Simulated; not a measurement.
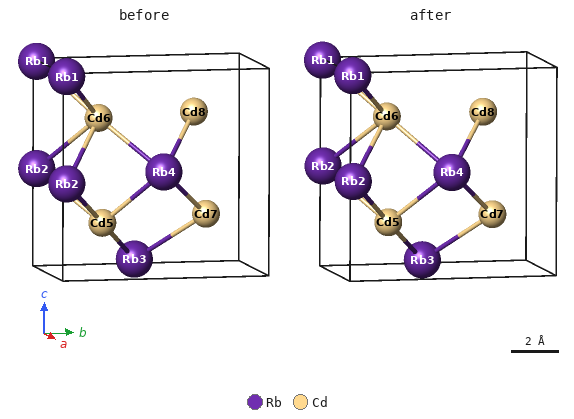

The structure of a crystal of RbCd (a generated structure, set up in P1) (coarse preliminary run) before (left) and after (right) a relaxation, at one scale.

Style: ball-and-stick. Shown: the cell of the calculation, slightly off an axis.

Level of theory: DFT PBE, scalar-relativistic, plane waves, PAW.

The input:
```yaml
crystal:
  lattice:
    - [4.4328871605, 0.0176287477, 0.018064972]
    - [0.0352574954, 9.1596417004, -0.0866812088]
    - [0.0361299439, -0.0866812088, 8.9627811869]
  atoms:
    - { symbol: Rb, position: [0.0050662003, 0.0157402099, -0.0140935051] }
    - { symbol: Rb, position: [0.0061302411, 0.0173805209, 0.4687040397] }
    - { symbol: Rb, position: [0.0129244859, 0.4908964824, 0.0210088442] }
    - { symbol: Rb, position: [-0.0645535126, 0.4984307096, 0.5089057272] }
    - { symbol: Cd, position: [0.5356374601, 0.2591075268, 0.2401434255] }
    - { symbol: Cd, position: [0.5413391147, 0.2385830823, 0.7470167891] }
    - { symbol: Cd, position: [0.5119880543, 0.7653941144, 0.2693956724] }
    - { symbol: Cd, position: [0.4514679561, 0.7144673537, 0.7589190069] }
basis:
  ecutwfc: 420
kpoints:
  mp_grid: { grid: [6, 4, 4] }
hamiltonian:
  xc: pbe
scf:
  occupations: { method: gaussian, width: 0.2 }
  lower_state_search: "off"
output:
  forces: true
  stress: true
  eigenvalues: true
relax:
  adjacent_minimum: "off"
  f_tol: 0.025
  max_steps: 60
  cell: { stress_tol: 0.25 }
```

Command:
```bash
dft run input.yaml --threads 1 --pin off --max-ram 2048MiB --backend cpu --events-out ev --progress --plain --runs-dir out
```

Question: What changed between the two?

Answer: The run was cut off at its time limit before the relaxation converged, so the last structure is only a point on the way. Rb2 moves most relative to the cell: 0.10 Å along [0 −1 3]. Largest moves by element: Rb 0.10 Å, Cd 0.10 Å. The volume changes by +1.3 %, with a 4.433 → 4.469 Å (+0.8 %), b 9.160 → 9.169 Å (+0.1 %), c 8.963 → 8.998 Å (+0.4 %), α 91.1° → 90.9°, β 89.5° → 89.6°, γ 89.6° → 89.7°. Among the contacts that change: Rb3–Cd5 3.606 → 3.722 Å, Rb1–Cd6 3.626 → 3.735 Å, Rb2–Cd8 4.317 → 4.212 Å, Rb2–Cd7 3.647 → 3.734 Å. The space group stays P1 (No. 1). After 1 geometry step the energy has fallen by 15.6 meV per atom. The largest force component goes from 0.26 to 0.18 eV/Å. The pressure goes from 0.55 to 0.32 GPa.

The PBE cell relaxation behind this (8 atoms in its input) was stopped at its time limit after 6.7 min of wall time on one thread of Arm Neoverse V1, with a peak memory of 1.1 GiB. The host was shared, and the program was a development build.
